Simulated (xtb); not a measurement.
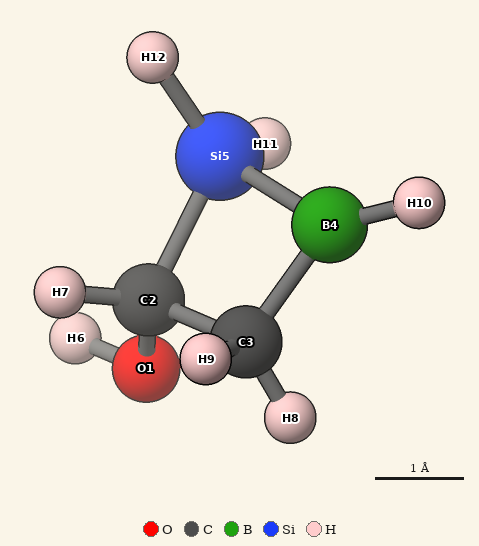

The starting structure (ball-and-stick view, seen at a tilt; atoms are numbered from 1 in the order of the input).

# Geometry relaxation of C2H7BOSi (part 1 of 3)

The run: geometry relaxation of C2H7BOSi, SMILES OC1CB[SiH2]1. Method and program: GFN-FF (xtb 6.7.1 later snapshot).

The geometry: force field.

## Input (geom.xyz)
```
12
start
O     -1.478300     0.231200     1.140400
C     -0.171900     0.252200     0.786500
C      0.234300    -1.127100     0.318000
B      0.706500    -0.831800    -1.223200
Si     0.121600     0.999400    -0.873600
H     -1.704800     1.197700     1.491800
H      0.513600     0.671900     1.590700
H     -0.511500    -1.861500     0.401500
H      1.171500    -1.455300     0.926800
H      1.033400    -1.465300    -2.115800
H     -1.122900     1.399300    -1.534600
H      1.285500     1.934100    -0.874300
```

## File .CHRG
```
0
```

## File .UHF
```
0
```

Command:
```bash
xtb geom.xyz --gfnff --opt sloppy > out.txt
```

## Output
```
* xtb version 6.7.1
   ID    Z sym.   atoms
    1    8 O      1
    2    6 C      2, 3
    3    5 B      4
    4   14 Si     5
    5    1 H      6-12

           -------------------------------------------------
          |                Calculation Setup                |
           -------------------------------------------------

          program call               : xtb geom.xyz --gfnff --opt sloppy
          coordinate file            : geom.xyz
          omp threads                :                     1

molecular fragmentation (1/2 indicates fragments):
111111112112
# atoms in fragment 1/2:    10     2
 fragment masses (1/2) :       83.96        2.02
CMA distance (Bohr)    :   2.642
constraining FC (au)   :  0.0500
          charge from .CHRG file: 0

          ==================== Thresholds ====================
          CN  :   150.00000
          rep :   500.00000
          disp:  2500.00000
          HB1 :   250.00000
          HB2 :   450.00000

          Pauling EN used:
          Z : 1  EN :  2.20
          Z : 5  EN :  2.04
          Z : 6  EN :  2.55
          Z : 8  EN :  3.44
          Z :14  EN :  1.90
          electric field strengths (au): 0.000

           -------------------------------------------------
          |           Force Field Initialization            |
           -------------------------------------------------

          distances ...
          ----------------------------------------
          generating topology and atomic info file ...
          pair mat ...
          computing topology distances matrix with Floyd-Warshall algo ...
          making topology EEQ charges ...
          #fragments for EEQ constrain: 1
          ----------------------------------------
          generating topology and atomic info file ...
          pair mat ...
          computing topology distances matrix with Floyd-Warshall algo ...
          making topology EEQ charges ...
          #fragments for EEQ constrain: 1
          rings ...
          # BATM   74
          # H in HB   4

  atom   neighbors  erfCN metchar sp-hybrid imet pi  qest     coordinates
    1  O       2    1.90   0.00         3    0    0  -0.445   -2.793582    0.436905    2.155044
    2  C       4    3.49   0.00         3    0    0   0.066   -0.324844    0.476589    1.486270
    3  C       4    3.70   0.00         3    0    0  -0.021    0.442763   -2.129910    0.600933
    4  B       3    2.76   0.03         2    0    0  -0.102    1.335092   -1.571874   -2.311513
    5  Si      4    3.69   0.12         3    0    0   0.093    0.229791    1.888592   -1.650865
    6  H       1    0.94   0.02         0    0    0   0.220   -3.221605    2.263325    2.819093
    7  H       1    0.96   0.01         0    0    0   0.034    0.970563    1.269707    3.005987
    8  H       1    0.98   0.00         0    0    0   0.041   -0.966595   -3.517725    0.758725
    9  H       1    0.95   0.02         0    0    0   0.041    2.213814   -2.750118    1.751398
   10  H       1    0.97   0.01         0    0    0   0.056    1.952843   -2.769016   -3.998283
   11  H       1    0.96   0.01         0    0    0   0.009   -2.121973    2.644294   -2.899974
   12  H       1    0.95   0.01         0    0    0   0.009    2.429243    3.654919   -1.652188

          #atoms :   12
          #bonds :   12
          #angl  :   22
          #tors  :   33
          #nmol  :   1
          #optfrag :   1
           -------------------------------------------------
          |                   G F N - F F                   |
          |          A general generic force-field          |
          |                  Version 1.0.3                  |
           -------------------------------------------------
          Number of HB bonds (bound hydrogen)     1
          Number of HB bonds (unbound hydrogen)   3
          Number of XB bonds                      0

 E+G (total)                   0 d,  0 h,  0 min,  0.000 sec
 distance/D3 list               ...        0 min,  0.000 sec (  0.944%)
 non bonded repulsion           ...        0 min,  0.000 sec (  6.153%)
 dCN                            ...        0 min,  0.000 sec (  8.250%)
 EEQ energy and q               ...        0 min,  0.000 sec ( 11.143%)
 D3                             ...        0 min,  0.000 sec (  9.981%)
 EEQ gradient                   ...        0 min,  0.000 sec (  2.180%)
 bonds                          ...        0 min,  0.000 sec (  7.813%)
 bend and torsion               ...        0 min,  0.000 sec ( 18.599%)
 bonded ATM                     ...        0 min,  0.000 sec (  4.440%)
 HB/XB (incl list setup)        ...        0 min,  0.000 sec ( 23.510%)

         :::::::::::::::::::::::::::::::::::::::::::::::::::::
         ::                     SUMMARY                     ::
         :::::::::::::::::::::::::::::::::::::::::::::::::::::
         :: total energy              -1.494831708201 Eh    ::
         :: gradient norm              0.136342060201 Eh/a0 ::
         ::.................................................::
         :: bond energy               -1.537902255905 Eh    ::
         :: angle energy               0.023438574210 Eh    ::
         :: torsion energy             0.003894535918 Eh    ::
         :: repulsion energy           0.082961481883 Eh    ::
         :: electrostat energy        -0.061255454395 Eh    ::
         :: dispersion energy         -0.005640115333 Eh    ::
         :: HB energy                 -0.000000000076 Eh    ::
         :: XB energy                  0.000000000000 Eh    ::
         :: bonded atm energy         -0.000328474502 Eh    ::
         :: external energy            0.000000000000 Eh    ::
         :: add. restraining           0.000000000000 Eh    ::
         :: total charge              -0.000000000000 e     ::
         :::::::::::::::::::::::::::::::::::::::::::::::::::::

      -----------------------------------------------------------
     |                   =====================                   |
     |                        A N C O P T                        |
     |                   =====================                   |
     |               Approximate Normal Coordinate               |
     |                Rational Function Optimizer                |
      -----------------------------------------------------------

          ...................................................
          :                      SETUP                      :
          :.................................................:
          :   optimization level            sloppy          :
          :   max. optcycles                   200          :
          :   ANC micro-cycles                  20          :
          :   degrees of freedom                30          :
          :.................................................:
          :   RF solver                   davidson          :
          :   write xtbopt.log                true          :
          :   linear?                        false          :
          :   energy convergence         0.1000000E-03 Eh   :
          :   grad. convergence          0.6000000E-02 Eh/α :
          :   maximum RF displ.          1.0000000          :
          :   Hlow (freq-cutoff)         0.1000000E-01      :
          :   Hmax (freq-cutoff)         5.0000000          :
          :   S6 in model hess.         20.0000000          :
          ...................................................

generating ANC from exact Hessian ...
Using GFN-FF Lindh-Hessian
 Shifting diagonal of input Hessian by    4.6911825877341577E-003
 Lowest  eigenvalues of input Hessian
    0.000000    0.000000    0.000000    0.000000    0.000000    0.000000
    0.010000    0.020432    0.023370    0.036231    0.039973    0.048298
    0.056960    0.073432    0.079964    0.090872    0.099623    0.115619
 Highest eigenvalues
    1.162652    1.198838    1.244436    1.329193    1.654781    1.948994

........................................................................
.............................. CYCLE    1 ..............................
........................................................................
     iter. time                 ...        0 min,  0.000 sec
 * total energy  :    -1.4948317 Eh     change        0.0000000E+00 Eh
   gradient norm :     0.1363421 Eh/α   predicted     0.0000000E+00 (   0.00%)
   displ. norm   :     0.2396636 α      lambda       -0.1831321E-01
   maximum displ.:     0.1061966 α      in ANC's #3, #5, #2, ...

........................................................................
.............................. CYCLE    2 ..............................
........................................................................
     iter. time                 ...        0 min,  0.000 sec
 * total energy  :    -1.5085101 Eh     change       -0.1367839E-01 Eh
   gradient norm :     0.0610625 Eh/α   predicted    -0.9682545E-02 ( -29.21%)
   displ. norm   :     0.3758305 α      lambda       -0.1029548E-01
   maximum displ.:     0.2136493 α      in ANC's #3, #5, #2, ...

........................................................................
.............................. CYCLE    3 ..............................
........................................................................
     iter. time                 ...        0 min,  0.000 sec
 * total energy  :    -1.5148197 Eh     change       -0.6309643E-02 Eh
   gradient norm :     0.0247149 Eh/α   predicted    -0.5874858E-02 (  -6.89%)
   displ. norm   :     0.3245427 α      lambda       -0.3025153E-02
   maximum displ.:     0.2229334 α      in ANC's #3, #2, #5, ...

........................................................................
.............................. CYCLE    4 ..............................
........................................................................
     iter. time                 ...        0 min,  0.000 sec
 * total energy  :    -1.5171231 Eh     change       -0.2303323E-02 Eh
   gradient norm :     0.0271777 Eh/α   predicted    -0.1671891E-02 ( -27.41%)
   displ. norm   :     0.3779272 α      lambda       -0.3183002E-02
   maximum displ.:     0.2685247 α      in ANC's #3, #2, #5, ...

........................................................................
.............................. CYCLE    5 ..............................
........................................................................
     iter. time                 ...        0 min,  0.000 sec
 * total energy  :    -1.5192554 Eh     change       -0.2132322E-02 Eh
   gradient norm :     0.0230867 Eh/α   predicted    -0.1818820E-02 ( -14.70%)
   displ. norm   :     0.2043219 α      lambda       -0.1701020E-02
   maximum displ.:     0.1274279 α      in ANC's #3, #2, #14, ...

........................................................................
.............................. CYCLE    6 ..............................
........................................................................
     iter. time                 ...        0 min,  0.000 sec
 * total energy  :    -1.5204251 Eh     change       -0.1169680E-02 Eh
   gradient norm :     0.0159972 Eh/α   predicted    -0.8860174E-03 ( -24.25%)
   displ. norm   :     0.2273750 α      lambda       -0.1005397E-02
   maximum displ.:     0.1511654 α      in ANC's #3, #2, #14, ...

........................................................................
.............................. CYCLE    7 ..............................
........................................................................
     iter. time                 ...        0 min,  0.000 sec
 * total energy  :    -1.5210682 Eh     change       -0.6431579E-03 Eh
   gradient norm :     0.0109800 Eh/α   predicted    -0.5286896E-03 ( -17.80%)
   displ. norm   :     0.1081326 α      lambda       -0.4379047E-03
   maximum displ.:     0.0611717 α      in ANC's #3, #6, #1, ...

........................................................................
.............................. CYCLE    8 ..............................
........................................................................
     iter. time                 ...        0 min,  0.000 sec
 * total energy  :    -1.5212923 Eh     change       -0.2241088E-03 Eh
   gradient norm :     0.0069888 Eh/α   predicted    -0.2215143E-03 (  -1.16%)
   displ. norm   :     0.1112116 α      lambda       -0.1873679E-03
   maximum displ.:     0.0784590 α      in ANC's #1, #3, #2, ...

........................................................................
.............................. CYCLE    9 ..............................
........................................................................
     iter. time                 ...        0 min,  0.000 sec
 * total energy  :    -1.5214121 Eh     change       -0.1197491E-03 Eh
   gradient norm :     0.0046996 Eh/α   predicted    -0.9484245E-04 ( -20.80%)
   displ. norm   :     0.0985673 α      lambda       -0.1337241E-03
   maximum displ.:     0.0815617 α      in ANC's #1, #3, #9, ...

........................................................................
.............................. CYCLE   10 ..............................
........................................................................
     iter. time                 ...        0 min,  0.000 sec
 * total energy  :    -1.5215165 Eh     change       -0.1044319E-03 Eh
   gradient norm :     0.0051207 Eh/α   predicted    -0.6751367E-04 ( -35.35%)
   displ. norm   :     0.1785871 α      lambda       -0.2027134E-03
   maximum displ.:     0.1554666 α      in ANC's #1, #9, #4, ...

........................................................................
.............................. CYCLE   11 ..............................
........................................................................
     iter. time                 ...        0 min,  0.000 sec
 * total energy  :    -1.5216580 Eh     change       -0.1415255E-03 Eh
   gradient norm :     0.0079842 Eh/α   predicted    -0.1045896E-03 ( -26.10%)
   displ. norm   :     0.1775370 α      lambda       -0.1834327E-03
   maximum displ.:     0.1526590 α      in ANC's #1, #9, #3, ...

........................................................................
.............................. CYCLE   12 ..............................
........................................................................
     iter. time                 ...        0 min,  0.000 sec
 * total energy  :    -1.5217954 Eh     change       -0.1373965E-03 Eh
   gradient norm :     0.0090393 Eh/α   predicted    -0.9460529E-04 ( -31.14%)
   displ. norm   :     0.2263666 α      lambda       -0.3113837E-03
   maximum displ.:     0.1949735 α      in ANC's #1, #9, #7, ...

........................................................................
.............................. CYCLE   13 ..............................
........................................................................
     iter. time                 ...        0 min,  0.000 sec
 * total energy  :    -1.5220259 Eh     change       -0.2304212E-03 Eh
   gradient norm :     0.0084948 Eh/α   predicted    -0.1636682E-03 ( -28.97%)
   displ. norm   :     0.1907829 α      lambda       -0.3835477E-03
   maximum displ.:     0.1495811 α      in ANC's #1, #9, #7, ...
```

Run time: the xtb run behind this (12 atoms in its input) took 0.01 s (wall time) on one thread of Arm Neoverse V2. The host was shared with other jobs, which can slow a run.
